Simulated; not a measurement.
## Run report: AlH₃BrCl, nudged elastic band

- system: AlH₃BrCl
- method: RKS B3LYP-D4/def2-SVP

One setting was made poor on purpose. It belongs to a series of runs on one base structure; here: band between the two ends.

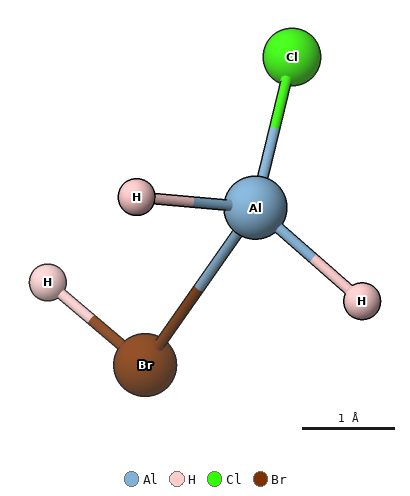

The input geometry (ball-and-stick view, seen at a tilt). Sticks mark near contacts.

### Input
```yaml
crystal:
  periodic: [false, false, false]
  atoms:
    - { symbol: Al, position_ang: [0.059747, 0.215166, 0.029511] }
    - { symbol: H, position_ang: [0.149288, 0.944038, 1.426318] }
    - { symbol: H, position_ang: [1.291002, -0.049392, -0.92054] }
    - { symbol: Cl, position_ang: [-1.891023, 0.048399, -0.811518] }
    - { symbol: Br, position_ang: [0.23597, -2.409186, 1.144387] }
    - { symbol: H, position_ang: [-0.902285, -2.251724, 2.001542] }
basis:
  gaussian: { orbitals: def2-SVP }
hamiltonian:
  xc: b3lyp
  dispersion: d4
neb:
  order_check: false
  images: 7
  f_tol: 0.5
  max_iterations: 60
  final_atoms:
    - { symbol: Al, position_ang: [0.00164316, -0.73926349, -0.23848111] }
    - { symbol: H, position_ang: [-0.54718123, 0.2446406, 1.88259663] }
    - { symbol: H, position_ang: [1.33507614, 0.06336353, -0.38356117] }
    - { symbol: Cl, position_ang: [-1.83103492, 0.1405827, -0.79680104] }
    - { symbol: Br, position_ang: [0.02626011, -2.93940029, 0.27659655] }
    - { symbol: H, position_ang: [-0.04206426, -0.27262205, 2.12935013] }
  initial_path:
    images:
      - { positions_ang: [[0.059747, 0.215166, 0.029511], [0.149288, 0.944038, 1.426318], [1.291002, -0.049392, -0.92054], [-1.891023, 0.048399, -0.811518], [0.23597, -2.409186, 1.144387], [-0.902285, -2.251724, 2.001542]] }
      - { positions_ang: [[0.03623808, 0.16357673, 0.02199056], [0.10045756, 0.71138547, 1.54708538], [1.29794759, -0.01397417, -0.88352227], [-1.90695208, 0.0073239, -0.89041428], [0.12073056, -2.44542852, 1.07303359], [-0.70572271, -1.92558241, 2.00152702]] }
      - { positions_ang: [[0.01272916, 0.11198746, 0.01447011], [0.05162712, 0.47873295, 1.66785277], [1.30489318, 0.02144365, -0.84650454], [-1.92288116, -0.0337512, -0.96931056], [0.00549113, -2.48167104, 1.00168019], [-0.50916043, -1.59944083, 2.00151204]] }
      - { positions_ang: [[-0.01077976, 0.06039819, 0.00694967], [0.00279668, 0.24608042, 1.78862015], [1.31183878, 0.05686148, -0.80948682], [-1.93881024, -0.07482629, -1.04820684], [-0.10974831, -2.51791356, 0.93032678], [-0.31259814, -1.27329924, 2.00149705]] }
      - { positions_ang: [[-0.03428869, 0.00880893, -0.00057077], [-0.04603376, 0.0134279, 1.90938753], [1.31878437, 0.0922793, -0.77246909], [-1.95473932, -0.11590139, -1.12710312], [-0.22498774, -2.55415608, 0.85897338], [-0.11603585, -0.94715765, 2.00148207]] }
      - { positions_ang: [[-0.02530572, -0.17820918, -0.06004836], [-0.17132063, 0.07123107, 1.90268981], [1.32285731, 0.08505036, -0.67524211], [-1.92381322, -0.05178037, -1.0445276], [-0.16217578, -2.65046713, 0.71337917], [-0.09754295, -0.77852375, 2.03344909]] }
      - { positions_ang: [[-0.01632276, -0.36522728, -0.11952594], [-0.29660749, 0.12903425, 1.89599208], [1.32693025, 0.07782142, -0.57801513], [-1.89288712, 0.01234065, -0.96195208], [-0.09936382, -2.74677819, 0.56778496], [-0.07905005, -0.60988985, 2.0654161]] }
      - { positions_ang: [[-0.0073398, -0.55224538, -0.17900352], [-0.42189436, 0.18683742, 1.88929436], [1.33100319, 0.07059247, -0.48078815], [-1.86196102, 0.07646167, -0.87937656], [-0.03655185, -2.84308924, 0.42219076], [-0.06055716, -0.44125595, 2.09738312]] }
      - { positions_ang: [[0.00164316, -0.73926349, -0.23848111], [-0.54718123, 0.2446406, 1.88259663], [1.33507614, 0.06336353, -0.38356117], [-1.83103492, 0.1405827, -0.79680104], [0.02626011, -2.93940029, 0.27659655], [-0.04206426, -0.27262205, 2.12935013]] }
```

Machine: 2 threads of Arm Neoverse N1, 54 GiB of memory available, shared host.

Run as:
```bash
dft run input.yaml --threads 2 --pin off --max-ram 3072MiB --backend cpu --events-out ev --progress --plain --runs-dir out
```

### What the program printed
```
Engine: dft, aarch64-unknown-linux-gnu
Functional definition: B3LYP
  parameter a0 = 0.2
  parameter ax = 0.72
  parameter ac = 0.81
  exchange = (1 - a0 - ax)*slater_x + ax*b88_x + a0*exact_x
  correlation = (1 - ac)*vwn_rpa_c + ac*lyp_c
837 factors; integrals over basis functions are off by at most 4.5e-4 eV
mean field evaluation 1: about -89202.9783 eV, gradient 1.6e1 eV
mean field evaluation 2: about -89203.3988 eV, gradient 1.2e1 eV
mean field evaluation 4: about -89203.7493 eV, gradient 3.7e-1 eV
mean field evaluation 8: about -89203.7561 eV, gradient 1.4e-2 eV
mean field -89203.75613168 eV, -3278.1775733615 hartree, gradient 2.9e-5 eV, S^2 0.000000; 0 other end points of the search recorded, 0 dependent functions left out
the calculation of the forces begins
reference -89203.75638412 eV, -3278.1775826387 hartree; 34, 34 occupied and 49, 49 virtual orbitals, 837 factors
837 factors; integrals over basis functions are off by at most 6.9e-4 eV
mean field evaluation 16: about -89204.4621 eV, gradient 1.4e1 eV
mean field -89204.92990839 eV, -3278.2207088601 hartree, gradient 6.8e-5 eV, S^2 0.000000; 0 other end points of the search recorded, 0 dependent functions left out
[... from here on the field's lines of each further geometry are left out, up to the last ...]
NEB iter   1: max|band force component| = 2.485e0 eV/Å  barrier→ = 0.8167 eV  barrier← = 1.9987 eV  Δτ_max = 0.2000 Å  (216 SCF iters)
NEB iter   2: max|band force component| = 6.937e-1 eV/Å  barrier→ = 0.2236 eV  barrier← = 1.4056 eV  Δτ_max = 0.1995 Å  (190 SCF iters)
NEB iter   3: max|band force component| = 1.701e0 eV/Å  barrier→ = 0.3775 eV  barrier← = 1.5594 eV  Δτ_max = 0.0989 Å  (180 SCF iters)
NEB iter   4: max|band force component| = 5.441e-1 eV/Å  barrier→ = 0.2296 eV  barrier← = 1.4116 eV  CI = image 4  Δτ_max = 0.1082 Å  (172 SCF iters)
the calculation of the forces begins
reference -89204.90791012 eV, -3278.2199004385 hartree; 34, 34 occupied and 49, 49 virtual orbitals, 839 factors
839 factors; integrals over basis functions are off by at most 1.7e-3 eV
mean field -89203.55113612 eV, -3278.1700399137 hartree, gradient 7.7e-5 eV, S^2 0.000000; 1 other end points of the search recorded, 0 dependent functions left out
the calculation of the forces begins
reference -89203.55137980 eV, -3278.1700488690 hartree; 34, 34 occupied and 49, 49 virtual orbitals, 839 factors
NEB iter   5: max|band force component| = 1.381e-1 eV/Å  barrier→ = 0.1958 eV  barrier← = 1.3778 eV  CI = image 4  Δτ_max = 0.0000 Å  (340 SCF iters)
```

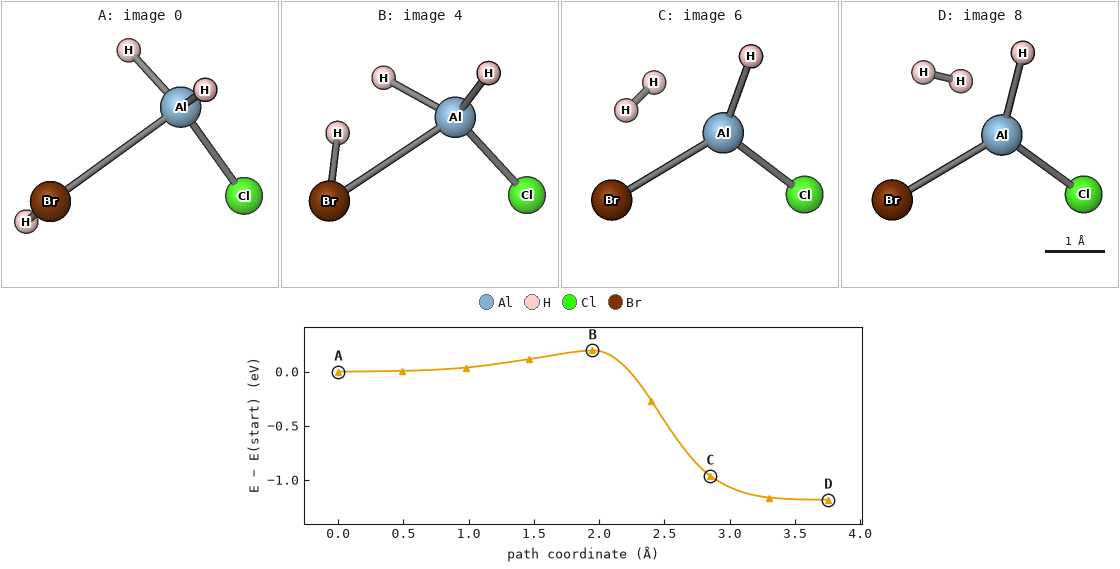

Images of the last band (counted from 0; ball-and-stick, seen at a tilt) above the energy along the path; the line is a cubic interpolation that uses the forces. The highest image is number 4, 0.196 eV above the start and 1.378 eV above the end (the climbing image); the end lies 1.182 eV below the start. The path is 3.75 Å long. The band converged in 5 iterations.

```
Total energy: -89203.76844282 eV, -3278.1780257878 hartree
Atom 0 at    -0.070589    -0.109373     0.044692 Å, force    -0.009564     0.095267    -0.140114 eV/Å
Atom 1 at    -0.169262     0.196690     1.650087 Å, force     0.010235    -0.087738    -0.022688 eV/Å
Atom 2 at     1.298552     0.081414    -0.700885 Å, force    -0.016303    -0.043714     0.066468 eV/Å
Atom 3 at    -1.902559     0.104195    -0.986006 Å, force     0.001772    -0.005767     0.026847 eV/Å
Atom 4 at    -0.065916    -2.587398     1.102934 Å, force     0.016150     0.082183     0.014876 eV/Å
Atom 5 at    -0.147527    -1.188227     1.758878 Å, force    -0.002289    -0.040232     0.054611 eV/Å
Dipole moment:     0.200852    -0.091105     0.275839 e Å
this run last wrote the band of iteration 5 to [file]
```

### The last band as extended XYZ (Å, eV, eV/Å)
```
6
Properties=species:S:1:pos:R:3:forces:R:3 image=0 energy=-89203.96398
Al    0.0597    0.2152    0.0295    0.0012  -0.0023  -0.0034
H     0.1493    0.9440    1.4263    0.0013   0.0027   0.0010
H     1.2910   -0.0494   -0.9205    0.0017   0.0014  -0.0021
Cl   -1.8910    0.0484   -0.8115    0.0005  -0.0028   0.0057
Br    0.2360   -2.4092    1.1444   -0.0276   0.0084   0.0235
H    -0.9023   -2.2517    2.0015    0.0230  -0.0074  -0.0247
6
Properties=species:S:1:pos:R:3:forces:R:3 image=1 energy=-89203.95715
Al    0.0250    0.1827    0.0056    0.0177  -0.0049  -0.0116
H     0.0441    0.7720    1.4696    0.0002   0.0230   0.0099
H     1.3035   -0.0035   -0.8994   -0.0064  -0.0099   0.0048
Cl   -1.8712    0.1171   -0.9575   -0.0149   0.0065  -0.0077
Br    0.0944   -2.4835    1.0475   -0.0051   0.0151   0.0213
H    -0.6533   -2.0875    2.2038    0.0085  -0.0298  -0.0167
6
Properties=species:S:1:pos:R:3:forces:R:3 image=2 energy=-89203.92712
Al   -0.0186    0.1301   -0.0043    0.0666  -0.0148  -0.0172
H    -0.0589    0.5671    1.5126   -0.0036   0.0846   0.0151
H     1.3020    0.0443   -0.8607   -0.0139  -0.0109  -0.0001
Cl   -1.8718    0.1330   -1.0376   -0.0468   0.0081  -0.0360
Br   -0.0319   -2.5618    1.0444    0.0074   0.0205  -0.0329
H    -0.3782   -1.8154    2.2154   -0.0097  -0.0874   0.0711
6
Properties=species:S:1:pos:R:3:forces:R:3 image=3 energy=-89203.84917
Al   -0.0541    0.0540    0.0208    0.0062   0.0397   0.0033
H    -0.1331    0.3805    1.5769    0.0008   0.1158  -0.0363
H     1.2976    0.0563   -0.7843   -0.0101  -0.0082  -0.0057
Cl   -1.8921    0.1154   -1.0308   -0.0084   0.0142  -0.0261
Br   -0.0733   -2.6091    1.0842    0.0054  -0.0135   0.0196
H    -0.2023   -1.4996    2.0029    0.0062  -0.1479   0.0451
6
Properties=species:S:1:pos:R:3:forces:R:3 image=4 energy=-89203.76820
Al   -0.0706   -0.1094    0.0447   -0.0096   0.0953  -0.1401
H    -0.1693    0.1967    1.6501    0.0102  -0.0877  -0.0227
H     1.2986    0.0814   -0.7009   -0.0163  -0.0437   0.0665
Cl   -1.9026    0.1042   -0.9860    0.0018  -0.0058   0.0268
Br   -0.0659   -2.5874    1.1029    0.0162   0.0822   0.0149
H    -0.1475   -1.1882    1.7589   -0.0023  -0.0402   0.0546
6
Properties=species:S:1:pos:R:3:forces:R:3 image=5 energy=-89204.23149
Al   -0.0636   -0.3303   -0.0119    0.0034  -1.0366  -0.3572
H    -0.1935    0.0473    1.7382    0.0020  -0.6378   0.3407
H     1.2974    0.1446   -0.6290   -0.0295   0.0792   0.2451
Cl   -1.8909    0.1320   -0.9553    0.0248   0.0723   0.1698
Br   -0.0417   -2.6117    0.9576    0.0527   0.0275  -0.5292
H    -0.1649   -0.8847    1.7701   -0.0534   1.4954   0.1309
6
Properties=species:S:1:pos:R:3:forces:R:3 image=6 energy=-89204.92499
Al   -0.0463   -0.5535   -0.1238    0.0193  -0.4779  -0.2132
H    -0.2191    0.1066    1.8305   -0.0206   0.1808   0.1565
H     1.2840    0.1720   -0.5251   -0.0320  -0.0093   0.1510
Cl   -1.8701    0.1541   -0.9082    0.0109   0.0053   0.0951
Br   -0.0176   -2.7079    0.7260    0.0449  -0.1592  -0.4093
H    -0.1882   -0.6739    1.8704   -0.0224   0.4603   0.2200
6
Properties=species:S:1:pos:R:3:forces:R:3 image=7 energy=-89205.12607
Al   -0.0288   -0.6748   -0.2103    0.0029  -0.0407  -0.0322
H    -0.2989    0.2443    1.8935   -0.0084   0.0502   0.0173
H     1.2927    0.1322   -0.4388   -0.0078  -0.0237   0.0309
Cl   -1.8581    0.1376   -0.8681    0.0027  -0.0153   0.0170
Br    0.0131   -2.8424    0.4632    0.0076  -0.0349  -0.0825
H    -0.1772   -0.4996    2.0302    0.0031   0.0644   0.0494
6
Properties=species:S:1:pos:R:3:forces:R:3 image=8 energy=-89205.14597
Al    0.0016   -0.7393   -0.2385   -0.0070  -0.0009   0.0005
H    -0.5472    0.2446    1.8826   -0.0004  -0.0029   0.0012
H     1.3351    0.0634   -0.3836    0.0059   0.0024  -0.0007
Cl   -1.8310    0.1406   -0.7968    0.0030  -0.0012   0.0029
Br    0.0263   -2.9394    0.2766   -0.0002  -0.0009  -0.0003
H    -0.0421   -0.2726    2.1294   -0.0014   0.0036  -0.0036
```

### Key numbers

```csv
quantity,value
outcome,converged
"highest image above the start",0.196 eV
"highest image above the end",1.378 eV
wall time,2.2 min (CPU time 4 min)
peak memory,0.18 GiB
```

### Notes

A deliberately poor setting: loose force. Whether the highest image is a saddle point, and of what order, was not checked.
